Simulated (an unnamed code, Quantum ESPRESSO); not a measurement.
# Evanescent states of TiO2, fluorite type, lattice constant set to 4.757 Å, part 2 of 4

Aim: how fast states decay in the gap of TiO2, fluorite type, lattice constant set to 4.757 Å.

Quantum ESPRESSO 7.5; plane-wave DFT, LDA, GBRV ultrasoft pseudopotentials; cross-check by the unnamed code with PAW datasets.

So far. Step 2 (SCF with pw.x): The run needed 31 iterations to bring the estimated error under 1e-09 Ry.

The structure was built from a prototype and need not be the compound's stable phase.

**3. Complex band structure**

Level of this step: complex band structure by pwcond; plane-wave DFT, LDA, GBRV ultrasoft pseudopotentials (Quantum ESPRESSO).

ikind = 0 solves one period of the crystal for all kz, real and complex, at each energy and k across. ewind and epsproj trim the two-dimensional plane-wave basis; nz1 sets the subslabs.

cbs.in reads:

```
&inputcond
  outdir = './out'
  prefixl = 'scf'
  band_file = 'cbs'
  ikind = 0
  ewind = 4.0
  epsproj = 1e-05
  nz1 = 7
  energy0 = 7.44
  denergy = -0.24
/
4
  0.00000000 0.00000000 1.00000000
  0.50000000 0.00000000 1.00000000
  0.50000000 0.50000000 1.00000000
  0.25000000 0.00000000 1.00000000
40
```

On the command line:

```sh
$ OMP_NUM_THREADS=1 mpirun -n 2 pwcond.x -in cbs.in > cbs.out
```

The log of the run:

```text
[banner, memory and clock lines left out]
Program PWCOND v.7.5 starts

          URL

     ./out/scf.save/

     IMPORTANT: XC functional enforced from input :
     Exchange-correlation= PZ
                           (   1   1   0   0   0   0   0)
     Any further DFT definition will be discarded
     Please, verify this is what you really want

     Check: negative core charge=   -0.000008

     negative rho (up, down):  2.899E-03 0.000E+00
     Reading collected, re-writing distributed wavefunctions

===== INPUT FILE containing the left lead =====

     GEOMETRY:

     lattice parameter (alat)  =       6.3565  a.u.
     the volume                =     363.2169 (a.u.)^3
     the cross section         =      40.4049 (a.u.)^2
     l of the unit cell        =       1.4142 (alat)
     number of atoms/cell      =            6
     number of atomic types    =            2

     crystal axes: (cart. coord. in units of alat)
               a(1) = (  1.0000  0.0000  0.0000 )
               a(2) = (  0.0000  1.0000  0.0000 )
               a(3) = (  0.0000  0.0000  1.4142 )

   Cartesian axes

     site n.     atom                  positions (alat units)
          1        Ti     tau(  1)=(  0.0000  0.0000  1.4142  )
          2        O      tau(  2)=(  0.5000  0.0000  0.3536  )
          3        O      tau(  3)=(  0.0000  0.5000  0.3536  )
          4        Ti     tau(  4)=(  0.5000  0.5000  0.7071  )
          5        O      tau(  5)=(  0.5000  0.0000  1.0607  )
          6        O      tau(  6)=(  0.0000  0.5000  1.0607  )

     nr1s                      =           25
     nr2s                      =           25
     nr3s                      =           40
     nr1sx                     =           25
     nr2sx                     =           25
     nr3sx                     =           40
     nr1                       =           30
     nr2                       =           30
     nr3                       =           45
     nr1x                      =           30
     nr2x                      =           30
     nr3x                      =           45

 _______________________________
  Radii of nonlocal spheres:

     type       ibeta     ang. mom.          radius (alat units)
       Ti         1         0                    0.2877
       Ti         2         0                    0.2877
       Ti         3         1                    0.2877
       Ti         4         1                    0.2877
       Ti         5         2                    0.2877
       Ti         6         2                    0.2877
       O          1         0                    0.1971
       O          2         0                    0.1971
       O          3         1                    0.1971
       O          4         1                    0.1971
       O          5         2                    0.1971
----- General information -----

----- Complex band structure calculation -----

     nrx                       =           25
     nry                       =           25
     nz1                       =            7

     energy0               =         7.4E+00
     denergy               =        -2.4E-01
     nenergy               =         40
     ecut2d                =         4.0E+01
     ewind                 =         4.0E+00
     epsproj               =         1.0E-05

     number of k_|| points=    4
                       cryst. coord.
        k(    1) = (   0.0000000   0.0000000), wk =   0.2500000
        k(    2) = (   0.5000000   0.0000000), wk =   0.2500000
        k(    3) = (   0.5000000   0.5000000), wk =   0.2500000
        k(    4) = (   0.2500000   0.0000000), wk =   0.2500000
----- Information about left lead -----

     nocros                   =           18
     noins                    =           70
     norb                     =          106
     norbf                    =          106
     nrz                      =           40

      iorb      type   ibeta   ang. mom.   m       position (alat)
        1        1       1        0        1   taunew(   1)=(  0.0000  0.0000  0.0000)
        2        1       2        0        1   taunew(   2)=(  0.0000  0.0000  0.0000)
        3        1       3        1        1   taunew(   3)=(  0.0000  0.0000  0.0000)
        4        1       3        1        2   taunew(   4)=(  0.0000  0.0000  0.0000)
        5        1       3        1        3   taunew(   5)=(  0.0000  0.0000  0.0000)
        6        1       4        1        1   taunew(   6)=(  0.0000  0.0000  0.0000)
        7        1       4        1        2   taunew(   7)=(  0.0000  0.0000  0.0000)
        8        1       4        1        3   taunew(   8)=(  0.0000  0.0000  0.0000)
        9        1       5        2        1   taunew(   9)=(  0.0000  0.0000  0.0000)
       10        1       5        2        2   taunew(  10)=(  0.0000  0.0000  0.0000)
       11        1       5        2        3   taunew(  11)=(  0.0000  0.0000  0.0000)
       12        1       5        2        4   taunew(  12)=(  0.0000  0.0000  0.0000)
       13        1       5        2        5   taunew(  13)=(  0.0000  0.0000  0.0000)
       14        1       6        2        1   taunew(  14)=(  0.0000  0.0000  0.0000)
       15        1       6        2        2   taunew(  15)=(  0.0000  0.0000  0.0000)
       16        1       6        2        3   taunew(  16)=(  0.0000  0.0000  0.0000)
       17        1       6        2        4   taunew(  17)=(  0.0000  0.0000  0.0000)
       18        1       6        2        5   taunew(  18)=(  0.0000  0.0000  0.0000)
       19        2       1        0        1   taunew(  19)=(  0.5000  0.0000  0.3536)
       20        2       2        0        1   taunew(  20)=(  0.5000  0.0000  0.3536)
       21        2       3        1        1   taunew(  21)=(  0.5000  0.0000  0.3536)
       22        2       3        1        2   taunew(  22)=(  0.5000  0.0000  0.3536)
       23        2       3        1        3   taunew(  23)=(  0.5000  0.0000  0.3536)
       24        2       4        1        1   taunew(  24)=(  0.5000  0.0000  0.3536)
       25        2       4        1        2   taunew(  25)=(  0.5000  0.0000  0.3536)
       26        2       4        1        3   taunew(  26)=(  0.5000  0.0000  0.3536)
       27        2       5        2        1   taunew(  27)=(  0.5000  0.0000  0.3536)
       28        2       5        2        2   taunew(  28)=(  0.5000  0.0000  0.3536)
       29        2       5        2        3   taunew(  29)=(  0.5000  0.0000  0.3536)
       30        2       5        2        4   taunew(  30)=(  0.5000  0.0000  0.3536)
       31        2       5        2        5   taunew(  31)=(  0.5000  0.0000  0.3536)
       32        2       1        0        1   taunew(  32)=(  0.0000  0.5000  0.3536)
       33        2       2        0        1   taunew(  33)=(  0.0000  0.5000  0.3536)
       34        2       3        1        1   taunew(  34)=(  0.0000  0.5000  0.3536)
       35        2       3        1        2   taunew(  35)=(  0.0000  0.5000  0.3536)
       36        2       3        1        3   taunew(  36)=(  0.0000  0.5000  0.3536)
       37        2       4        1        1   taunew(  37)=(  0.0000  0.5000  0.3536)
       38        2       4        1        2   taunew(  38)=(  0.0000  0.5000  0.3536)
       39        2       4        1        3   taunew(  39)=(  0.0000  0.5000  0.3536)
       40        2       5        2        1   taunew(  40)=(  0.0000  0.5000  0.3536)
       41        2       5        2        2   taunew(  41)=(  0.0000  0.5000  0.3536)
       42        2       5        2        3   taunew(  42)=(  0.0000  0.5000  0.3536)
       43        2       5        2        4   taunew(  43)=(  0.0000  0.5000  0.3536)
       44        2       5        2        5   taunew(  44)=(  0.0000  0.5000  0.3536)
       45        1       1        0        1   taunew(  45)=(  0.5000  0.5000  0.7071)
       46        1       2        0        1   taunew(  46)=(  0.5000  0.5000  0.7071)
       47        1       3        1        1   taunew(  47)=(  0.5000  0.5000  0.7071)
       48        1       3        1        2   taunew(  48)=(  0.5000  0.5000  0.7071)
       49        1       3        1        3   taunew(  49)=(  0.5000  0.5000  0.7071)
       50        1       4        1        1   taunew(  50)=(  0.5000  0.5000  0.7071)
       51        1       4        1        2   taunew(  51)=(  0.5000  0.5000  0.7071)
       52        1       4        1        3   taunew(  52)=(  0.5000  0.5000  0.7071)
       53        1       5        2        1   taunew(  53)=(  0.5000  0.5000  0.7071)
       54        1       5        2        2   taunew(  54)=(  0.5000  0.5000  0.7071)
       55        1       5        2        3   taunew(  55)=(  0.5000  0.5000  0.7071)
       56        1       5        2        4   taunew(  56)=(  0.5000  0.5000  0.7071)
       57        1       5        2        5   taunew(  57)=(  0.5000  0.5000  0.7071)
       58        1       6        2        1   taunew(  58)=(  0.5000  0.5000  0.7071)
       59        1       6        2        2   taunew(  59)=(  0.5000  0.5000  0.7071)
       60        1       6        2        3   taunew(  60)=(  0.5000  0.5000  0.7071)
       61        1       6        2        4   taunew(  61)=(  0.5000  0.5000  0.7071)
       62        1       6        2        5   taunew(  62)=(  0.5000  0.5000  0.7071)
       63        2       1        0        1   taunew(  63)=(  0.5000  0.0000  1.0607)
       64        2       2        0        1   taunew(  64)=(  0.5000  0.0000  1.0607)
       65        2       3        1        1   taunew(  65)=(  0.5000  0.0000  1.0607)
       66        2       3        1        2   taunew(  66)=(  0.5000  0.0000  1.0607)
       67        2       3        1        3   taunew(  67)=(  0.5000  0.0000  1.0607)
       68        2       4        1        1   taunew(  68)=(  0.5000  0.0000  1.0607)
       69        2       4        1        2   taunew(  69)=(  0.5000  0.0000  1.0607)
       70        2       4        1        3   taunew(  70)=(  0.5000  0.0000  1.0607)
       71        2       5        2        1   taunew(  71)=(  0.5000  0.0000  1.0607)
       72        2       5        2        2   taunew(  72)=(  0.5000  0.0000  1.0607)
       73        2       5        2        3   taunew(  73)=(  0.5000  0.0000  1.0607)
       74        2       5        2        4   taunew(  74)=(  0.5000  0.0000  1.0607)
       75        2       5        2        5   taunew(  75)=(  0.5000  0.0000  1.0607)
       76        2       1        0        1   taunew(  76)=(  0.0000  0.5000  1.0607)
       77        2       2        0        1   taunew(  77)=(  0.0000  0.5000  1.0607)
       78        2       3        1        1   taunew(  78)=(  0.0000  0.5000  1.0607)
       79        2       3        1        2   taunew(  79)=(  0.0000  0.5000  1.0607)
       80        2       3        1        3   taunew(  80)=(  0.0000  0.5000  1.0607)
       81        2       4        1        1   taunew(  81)=(  0.0000  0.5000  1.0607)
       82        2       4        1        2   taunew(  82)=(  0.0000  0.5000  1.0607)
       83        2       4        1        3   taunew(  83)=(  0.0000  0.5000  1.0607)
       84        2       5        2        1   taunew(  84)=(  0.0000  0.5000  1.0607)
       85        2       5        2        2   taunew(  85)=(  0.0000  0.5000  1.0607)
       86        2       5        2        3   taunew(  86)=(  0.0000  0.5000  1.0607)
       87        2       5        2        4   taunew(  87)=(  0.0000  0.5000  1.0607)
       88        2       5        2        5   taunew(  88)=(  0.0000  0.5000  1.0607)
       89        1       1        0        1   taunew(  89)=(  0.0000  0.0000  1.4142)
       90        1       2        0        1   taunew(  90)=(  0.0000  0.0000  1.4142)
       91        1       3        1        1   taunew(  91)=(  0.0000  0.0000  1.4142)
       92        1       3        1        2   taunew(  92)=(  0.0000  0.0000  1.4142)
       93        1       3        1        3   taunew(  93)=(  0.0000  0.0000  1.4142)
       94        1       4        1        1   taunew(  94)=(  0.0000  0.0000  1.4142)
       95        1       4        1        2   taunew(  95)=(  0.0000  0.0000  1.4142)
       96        1       4        1        3   taunew(  96)=(  0.0000  0.0000  1.4142)
       97        1       5        2        1   taunew(  97)=(  0.0000  0.0000  1.4142)
       98        1       5        2        2   taunew(  98)=(  0.0000  0.0000  1.4142)
       99        1       5        2        3   taunew(  99)=(  0.0000  0.0000  1.4142)
      100        1       5        2        4   taunew( 100)=(  0.0000  0.0000  1.4142)
      101        1       5        2        5   taunew( 101)=(  0.0000  0.0000  1.4142)
      102        1       6        2        1   taunew( 102)=(  0.0000  0.0000  1.4142)
      103        1       6        2        2   taunew( 103)=(  0.0000  0.0000  1.4142)
      104        1       6        2        3   taunew( 104)=(  0.0000  0.0000  1.4142)
      105        1       6        2        4   taunew( 105)=(  0.0000  0.0000  1.4142)
      106        1       6        2        5   taunew( 106)=(  0.0000  0.0000  1.4142)
 ngper, shell number =          129          21
 ngper, n2d =          129         106
---  E-Ef =    7.4400000  k =    0.0000000   0.0000000
---  ie =          1  ik =          1
 Nchannels of the left tip =            0
 Right moving states:
   k1(2pi/a)   k2(2pi/a)   E-Ef (eV)
 Left moving states:
   k1(2pi/a)   k2(2pi/a)   E-Ef (eV)

---  E-Ef =    7.2000000  k =    0.0000000   0.0000000
---  ie =          2  ik =          1
 Nchannels of the left tip =            0
 Right moving states:
   k1(2pi/a)   k2(2pi/a)   E-Ef (eV)
 Left moving states:
   k1(2pi/a)   k2(2pi/a)   E-Ef (eV)
[... further energies and points left out ...]
---  E-Ef =   -1.6800000  k =    0.2500000   0.0000000
---  ie =         39  ik =          4
 Nchannels of the left tip =            2
 Right moving states:
   k1(2pi/a)   k2(2pi/a)   E-Ef (eV)
  -0.1924212   0.0000000  -1.6800000
  -0.2702493   0.0000000  -1.6800000
 Left moving states:
   k1(2pi/a)   k2(2pi/a)   E-Ef (eV)
   0.1924212   0.0000000  -1.6800000
   0.2702493   0.0000000  -1.6800000

---  E-Ef =   -1.9200000  k =    0.2500000   0.0000000
---  ie =         40  ik =          4
 Nchannels of the left tip =            4
 Right moving states:
   k1(2pi/a)   k2(2pi/a)   E-Ef (eV)
  -0.2277557   0.0000000  -1.9200000
  -0.3049578   0.0000000  -1.9200000
   0.3655504  -0.0000000  -1.9200000
   0.4630582   0.0000000  -1.9200000
 Left moving states:
   k1(2pi/a)   k2(2pi/a)   E-Ef (eV)
   0.2277557   0.0000000  -1.9200000
   0.3049578   0.0000000  -1.9200000
  -0.3655504  -0.0000000  -1.9200000
  -0.4630581   0.0000000  -1.9200000

Note: The following floating-point exceptions are signalling: IEEE_UNDERFLOW_FLAG IEEE_DENORMAL
Note: The following floating-point exceptions are signalling: IEEE_UNDERFLOW_FLAG IEEE_DENORMAL
```

This step gave:

| Property | Result |
| --- | --- |
| peak of the smallest κ at the zone centre | 0.157 Å⁻¹ |
| energy of the peak at the zone centre | 0.48 eV |
| peak of the smallest κ at (1/2, 0) | 0.404 Å⁻¹ |
| peak of the smallest κ at (1/2, 1/2) | 0.477 Å⁻¹ |
| peak of the smallest κ at (1/4, 0) | 0.234 Å⁻¹ |

K across = (0, 0) in the cell's reciprocal vectors; values within 0.0025 1/Å of each other count once, columns are sorted by size at each energy, a dash where no further value was kept. Table of Im kz of the slowest decaying states by energy, zero at the highest filled level of the SCF mesh:

```csv
energy (eV),decay 1 (Å⁻¹),decay 2 (Å⁻¹),decay 3 (Å⁻¹)
-0.96,0.36,0.951,1.16
0.00,0.008,0.171,0.568
0.96,0.085,0.204,0.297
1.92,0.225,0.291,0.654
2.88,0.127,0.541,0.61
4.08,0.384,0.535,0.667
5.04,0.483,0.681,0.691
6.00,0.276,0.416,0.564
6.96,0.301,0.449,0.654
```

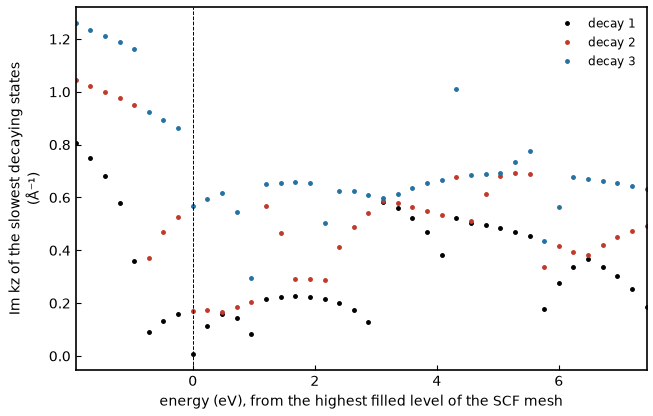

Im kz of the slowest decaying states, plotted against energy.

K across = (0, 0) in the cell's reciprocal vectors. Table of Re kz of states that move upwards by energy, zero at the highest filled level of the SCF mesh:

```csv
energy (eV),channel 1 (Å⁻¹),channel 2 (Å⁻¹),channel 3 (Å⁻¹),channel 4 (Å⁻¹),channel 5 (Å⁻¹)
-0.96,-0.494,-0.493,-0.266,-0.0519,-
0.00,-,-,-,-,-
0.96,-,-,-,-,-
1.92,0.373,0.548,-,-,-
2.88,-,-,-,-,-
4.08,0.368,-,-,-,-
5.04,-0.610,-0.404,-0.404,-,-
6.00,-,-,-,-,-
```

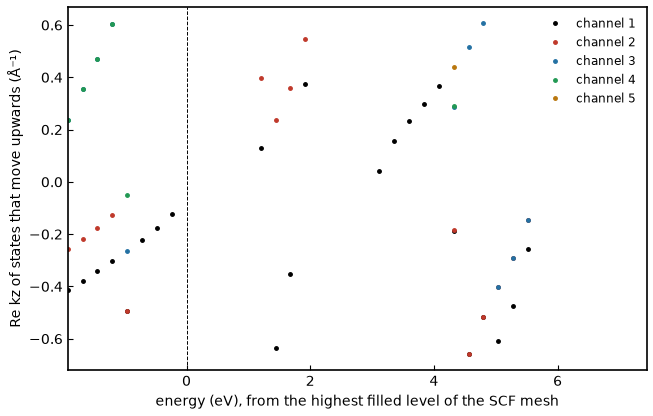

Re kz of states that move upwards, plotted against energy.

K across = (1/2, 0) in the cell's reciprocal vectors; values within 0.0025 1/Å of each other count once, columns are sorted by size at each energy, a dash where no further value was kept. Im kz of the slowest decaying states against energy, zero at the highest filled level of the SCF mesh:

```csv
energy (eV),decay 1 (Å⁻¹),decay 2 (Å⁻¹),decay 3 (Å⁻¹)
-0.96,0.208,0.41,0.569
0.00,0.404,0.427,0.617
0.96,0.286,0.499,0.612
1.92,0.47,0.731,1.81
2.88,0.348,0.375,0.812
4.08,0.432,0.691,0.85
5.04,0.753,0.851,1.69
6.00,0.444,0.752,0.787
6.96,0.569,0.806,0.844
```

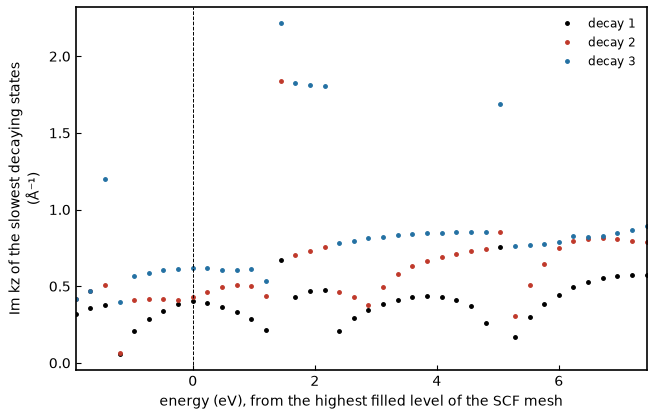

Im kz of the slowest decaying states, plotted against energy.

K across = (1/2, 1/2) in the cell's reciprocal vectors; values within 0.0025 1/Å of each other count once, columns are sorted by size at each energy, a dash where no further value was kept. Table of Im kz of the slowest decaying states by energy, zero at the highest filled level of the SCF mesh:

```csv
energy (eV),decay 1 (Å⁻¹),decay 2 (Å⁻¹),decay 3 (Å⁻¹)
-1.92,0.266,0.317,0.328
-1.44,0.445,0.503,0.56
-0.72,0.437,0.444,0.56
-0.24,0.076,0.547,0.734
0.00,0.027,0.536,0.791
0.24,0.352,0.369,0.522
0.72,0.477,0.541,0.548
1.44,0.33,0.333,0.652
1.92,0.477,0.481,0.683
2.40,0.275,0.282,0.691
3.12,0.538,0.541,0.658
3.60,0.592,0.633,-
4.08,0.429,0.709,-
4.80,0.317,0.491,0.818
5.28,0.411,0.68,0.898
5.76,0.467,0.788,0.91
6.24,0.505,0.864,0.918
6.96,0.54,0.924,0.949
7.44,0.554,0.923,0.993
```

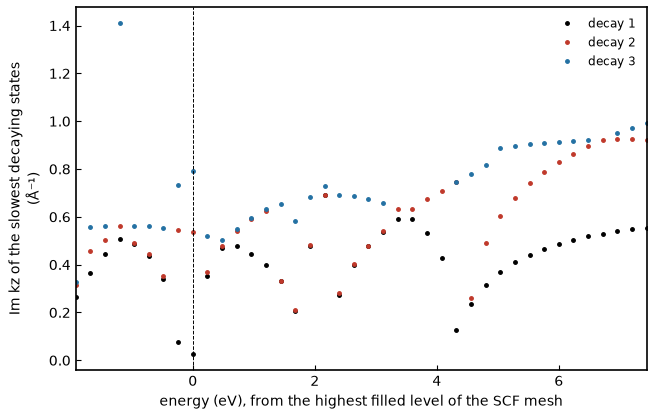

Im kz of the slowest decaying states against energy.

K across = (1/4, 0) in the cell's reciprocal vectors; values within 0.0025 1/Å of each other count once, columns are sorted by size at each energy, a dash where no further value was kept. Table of Im kz of the slowest decaying states by energy, zero at the highest filled level of the SCF mesh:

```csv
energy (eV),decay 1 (Å⁻¹),decay 2 (Å⁻¹),decay 3 (Å⁻¹)
-1.92,0.227,0.761,1.51
-1.20,0.361,0.608,0.842
-0.48,0.164,0.431,0.675
0.00,0.184,0.217,0.437
0.24,0.219,0.23,0.429
0.96,0.204,0.275,0.344
1.68,0.233,0.587,0.593
2.40,0.345,0.362,0.476
3.12,0.257,0.471,0.493
3.84,0.056,0.471,0.569
4.56,0.685,0.734,0.779
5.28,0.152,0.687,0.796
6.00,0.431,0.527,0.661
6.72,0.538,0.552,0.775
7.44,0.446,0.612,0.744
```

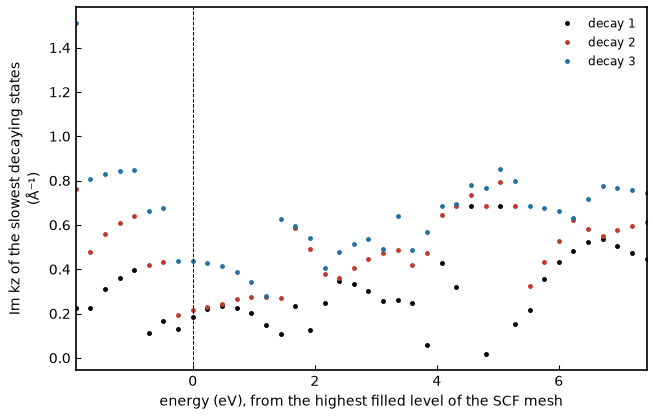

Im kz of the slowest decaying states, plotted against energy.

(Continued in part 3 of 4.)

[Logs are printed without paths, hosts, clocks, repeated set-up lines and the standing remarks that a program may print on its own settings, such as how far it seeks lower states.]

[Hosts, paths, dates, database ids (printed as entryN), source tags and the programs' standing remarks are cut or masked in the printed files.]

[Maps of the electrostatic potential energy from the unnamed code leave out the sawtooth potential of an applied field or a dipole correction, so their vacuum need not be flat; planar profiles and work functions include it.]
